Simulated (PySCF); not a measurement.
# C₂H₃NRa: a changed input and its effect

System: C₂H₃NRa, charge +2.
Method of run A: RKS PBE0, Ra CRENBL with ECP78, N def2-SVP, C def2-SVP, H def2-SVP; non-relativistic Hamiltonian with a scalar-relativistic core potential; density fitting (PySCF 2.14.0).

Text and figures count atoms from 1; the logs count them from 0 in places.

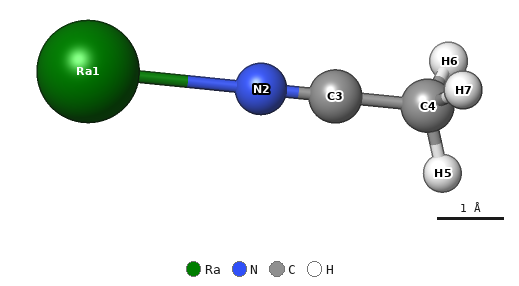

**Figure 1.** The structure as given in the input (ball-and-stick view, seen at a tilt; atoms are numbered from 1 in the order of the input). Sticks mark near contacts. Bond lengths as drawn: C–C 1.44 Å, C–H 1.10 Å, C–N 1.16 Å and N–Ra 2.70 Å.

The input, run A:
```python
mol = gto.M(atom='''
Ra     0.00001     0.00000    -0.61702
N     -0.00003    -0.00000     2.08013
C     -0.00005    -0.00000     3.24156
C     -0.00007    -0.00000     4.68019
H     -1.03759     0.00001     5.05138
H      0.51868    -0.89852     5.05140
H      0.51869     0.89851     5.05140''',
    basis={'Ra': 'CRENBL', 'N': 'def2-SVP', 'C': 'def2-SVP', 'H': 'def2-SVP'},
    ecp={'Ra': 'CRENBL'},
    charge=2, spin=0)
mf = dft.RKS(mol, xc='PBE0')
mf.grids.atom_grid = (50, 194)  # f atoms: at least (60, 302), unpruned
mf = mf.density_fit()  # Ra AutoAux, N def2-universal-JKFIT, C def2-universal-JKFIT, H def2-universal-JKFIT
mf.conv_tol = 1e-08; mf.max_cycle = 55
mf.kernel(dm0)
```

The script is an equivalent of the set-up of the self-consistent field. The run itself was carried out by a driver, which started from the orbitals of the step before it where there was one and computed the further properties.

Command:
```bash
OMP_NUM_THREADS=2 python <driver script>
```

Hardware: 2 threads of Arm Neoverse V2, 24 GiB of memory available, shared host.

Output (run A):
```
init E= -156.251765701254
  HOMO = -0.645219392522865  LUMO = -0.413287861325948  gap/eV = 6.31118
cycle= 1 E= -155.929145707379  delta_E= 0.323  |g|= 0.798  |ddm|= 2.86
  HOMO = -0.536137125464906  LUMO = -0.334889183812498  gap/eV = 5.47624
cycle= 2 E= -155.244158022856  delta_E= 0.685  |g|= 1.85  |ddm|= 3.42
  HOMO = -0.640177629830918  LUMO = -0.359195020156587  gap/eV = 7.64593
cycle= 3 E= -156.09210984599  delta_E= -0.848  |g|= 0.0749  |ddm|= 2.66
  HOMO = -0.660489621578906  LUMO = -0.363973856118498  gap/eV = 8.06860
cycle= 4 E= -156.09331093553  delta_E= -0.0012  |g|= 0.0363  |ddm|= 0.203
  HOMO = -0.653039733909967  LUMO = -0.36471156179627  gap/eV = 7.84581
cycle= 5 E= -156.093686643613  delta_E= -0.000376  |g|= 0.0039  |ddm|= 0.057
  HOMO = -0.653729995146531  LUMO = -0.364562421219622  gap/eV = 7.86865
cycle= 6 E= -156.093689827784  delta_E= -3.18e-06  |g|= 0.00096  |ddm|= 0.00759
  HOMO = -0.6537035163221  LUMO = -0.364604110514694  gap/eV = 7.86680
cycle= 7 E= -156.093690020513  delta_E= -1.93e-07  |g|= 0.000293  |ddm|= 0.00108
  HOMO = -0.653719284131509  LUMO = -0.364610243080174  gap/eV = 7.86706
cycle= 8 E= -156.093690040307  delta_E= -1.98e-08  |g|= 7.53e-05  |ddm|= 0.000417
  HOMO = -0.653723311018095  LUMO = -0.364610818865335  gap/eV = 7.86715
cycle= 9 E= -156.093690041513  delta_E= -1.21e-09  |g|= 1.73e-05  |ddm|= 6.61e-05
  HOMO = -0.653725239707689  LUMO = -0.364611939967569  gap/eV = 7.86717
Extra cycle  E= -156.093690041259  delta_E= 2.54e-10  |g|= 3.82e-05  |ddm|= 5.81e-05
converged SCF energy = -156.093690041259
```

The input of run B differs as follows (lines with − go, lines with + come):
```diff
-Ra     0.00001     0.00000    -0.61702
-N     -0.00003    -0.00000     2.08013
-C     -0.00005    -0.00000     3.24156
-C     -0.00007    -0.00000     4.68019
-H     -1.03759     0.00001     5.05138
-H      0.51868    -0.89852     5.05140
-H      0.51869     0.89851     5.05140''',
+Ra     0.00000     0.00000     0.00000
+N      0.00000     0.00000     2.89000
+C      0.00000     0.00000     4.05000
+C      0.00000     0.00000     5.51000
+H     -1.02770     0.00000     5.87330
+H      0.51380    -0.89000     5.87330
+H      0.51380     0.89000     5.87330''',
```

Predict how the results change.

With the same method and basis, run B lies 2.2 kcal/mol higher. The HOMO goes from −17.79 to −17.43 eV. The LUMO goes from −9.92 to −10.05 eV. The number of SCF iterations is the same.

Output (run B):
```
init E= -156.238224623607
  HOMO = -0.638368893046868  LUMO = -0.413364803699142  gap/eV = 6.12267
cycle= 1 E= -155.942473757264  delta_E= 0.296  |g|= 0.757  |ddm|= 2.86
  HOMO = -0.530432034703535  LUMO = -0.343966286508017  gap/eV = 5.07399
cycle= 2 E= -155.3190324231  delta_E= 0.623  |g|= 1.77  |ddm|= 3.24
  HOMO = -0.627831543819196  LUMO = -0.364780730399882  gap/eV = 7.15798
cycle= 3 E= -156.089021808618  delta_E= -0.77  |g|= 0.0662  |ddm|=  2.5
  HOMO = -0.646442358692261  LUMO = -0.368805646529092  gap/eV = 7.55488
cycle= 4 E= -156.089949177886  delta_E= -0.000927  |g|= 0.0322  |ddm|= 0.175
  HOMO = -0.639945107476242  LUMO = -0.369550597689827  gap/eV = 7.35781
cycle= 5 E= -156.0902372149  delta_E= -0.000288  |g|= 0.00336  |ddm|= 0.0475
  HOMO = -0.640433934874793  LUMO = -0.369449459565026  gap/eV = 7.37386
cycle= 6 E= -156.090239389819  delta_E= -2.17e-06  |g|= 0.000995  |ddm|= 0.00583
  HOMO = -0.640465354353651  LUMO = -0.369480693483839  gap/eV = 7.37387
cycle= 7 E= -156.090239611021  delta_E= -2.21e-07  |g|= 0.000319  |ddm|= 0.00138
  HOMO = -0.640454824758042  LUMO = -0.369486934031881  gap/eV = 7.37341
cycle= 8 E= -156.090239633289  delta_E= -2.23e-08  |g|= 7.93e-05  |ddm|= 0.000272
  HOMO = -0.640462439429322  LUMO = -0.369488193819754  gap/eV = 7.37358
cycle= 9 E= -156.090239634729  delta_E= -1.44e-09  |g|= 1.73e-05  |ddm|= 0.000123
  HOMO = -0.64046418926893  LUMO = -0.369489021496724  gap/eV = 7.37361
Extra cycle  E= -156.090239634512  delta_E= 2.17e-10  |g|= 3.61e-05  |ddm|= 4.84e-05
converged SCF energy = -156.090239634512
```

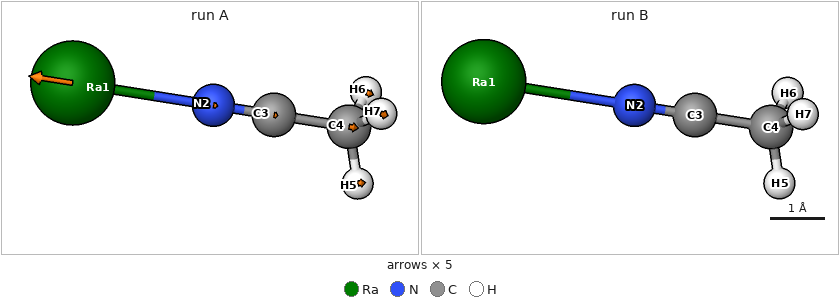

**Figure 2.** The two input geometries at one scale (ball-and-stick view, seen at a tilt). The orange arrows on the first give the shifts of the atoms after the best rigid fit, magnified 5 times. Ra1 moves most after the best rigid fit: 0.17 Å. By element the largest moves are Ra 0.17 Å, C 0.04 Å, H 0.03 Å, N 0.02 Å. Among the contacts that change: Ra1–N2 2.697 → 2.890 Å, C3–C4 1.439 → 1.460 Å, C4–H5 1.102 → 1.090 Å.

The two runs side by side:

| quantity | run A | run B |
| --- | --- | --- |
| outcome | converged | converged |
| total energy (hartree) | −156.093690 | −156.090240 |
| HOMO (eV) | −17.79 | −17.43 |
| LUMO (eV) | −9.92 | −10.05 |
| SCF iterations | 9 | 9 |
| basis functions | 97 | 97 |
| wall time (shared host) | 1 s | 1.7 s |
